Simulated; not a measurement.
## Electronic structure of H₇Li₆ (doublet) in real space

Input file:

```
crystal:
  periodic: [false, false, false]
  atoms:
    - {symbol: Li, position_ang: [-1.269539, 0.178614, -1.246916]}
    - {symbol: Li, position_ang: [1.202280, -0.323265, -2.024729]}
    - {symbol: Li, position_ang: [2.261745, 0.000008, 1.405882]}
    - {symbol: Li, position_ang: [0.323667, -1.198702, 0.227056]}
    - {symbol: Li, position_ang: [0.827634, 1.573750, -0.013532]}
    - {symbol: Li, position_ang: [-0.029076, 0.475260, 2.128891]}
    - {symbol: H, position_ang: [-0.234984, -1.264407, -1.517656]}
    - {symbol: H, position_ang: [-3.214787, -0.431107, -1.105958]}
    - {symbol: H, position_ang: [-0.722365, 0.467196, 0.444599]}
    - {symbol: H, position_ang: [1.860133, -0.065567, -0.367796]}
    - {symbol: H, position_ang: [-3.285193, 0.116282, -1.617915]}
    - {symbol: H, position_ang: [0.907779, -1.067130, 1.961945]}
    - {symbol: H, position_ang: [1.372695, 1.539079, 1.726129]}
basis:
  gaussian: {orbitals: def2-TZVP, initial_orbitals: start.molden}
magnetization: {spin_polarized: true, initial_magnetization: 1}
hamiltonian: {xc: pbe0, dispersion: d4}
output: {forces: true, orbitals: {seedname: orbitals}}
```

Launched as:

```sh
dft run in.yaml --threads 4 --pin off --events-out ev --progress --plain --max-ram 3916MiB
```

Geometry: PBE0-D4/def2-TZVP.

Level of theory: UKS PBE0-D4/def2-TZVP.

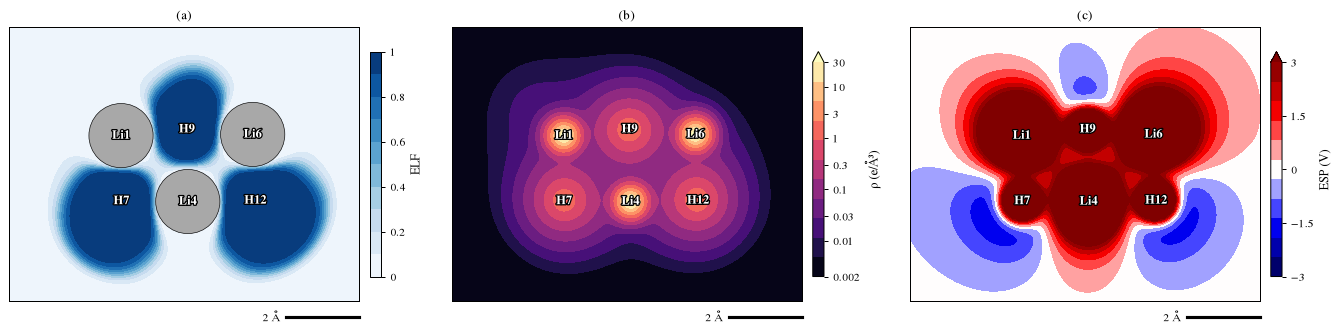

Figure 1. (a) ELF; (b) total electron density; (c) molecular electrostatic potential on the plane of atoms Li6, Li4 and H9. Grey discs cover the atomic cores in the ELF map.

### What does the map show?

Atoms in the plane: Li and H. Li–Li (2.57 Å): the density is about 0.1 e/Å³ at the midpoint; the ELF is about 0.20 at the midpoint. Li–H (1.80 Å): the density is about 0.19 e/Å³ at the midpoint; the ELF climbs to about 1 towards the hydrogen. In this plane, outside the dense part of the molecule, the potential is most negative (−1.7 V) near H7.

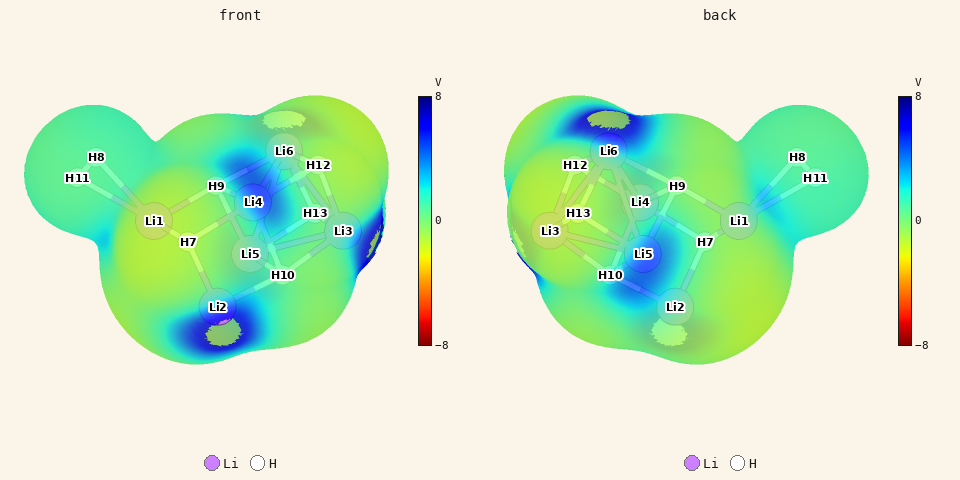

Figure 2. The molecular electrostatic potential painted on the density surface at 0.002 e/bohr³, seen from the front and from behind; the colour scale runs from red (negative) to blue (positive).

### Where is the surface potential most negative and most positive?

The most negative region (about −1.5 V) lies over H7, H12 and H13, the most positive (about +6.6 V) over Li2, Li3 and Li6.

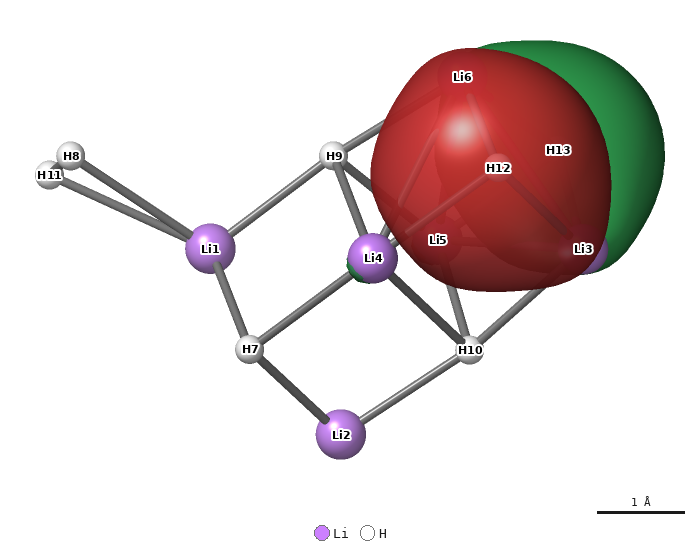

Figure 3. The HOMO−1 (β) at ±0.1 Å⁻³ᐟ² (green and red are the two phases), seen across its widest extent.

### What is the character of this orbital?

Its weight (Hirshfeld) is mainly on H12 (about 35 %), H13 (about 30 %), Li6 (about 10 %), Li3 (about 10 %), Li4 (about 5 %) and Li5 (about 5 %). Its energy is −6.69 eV.
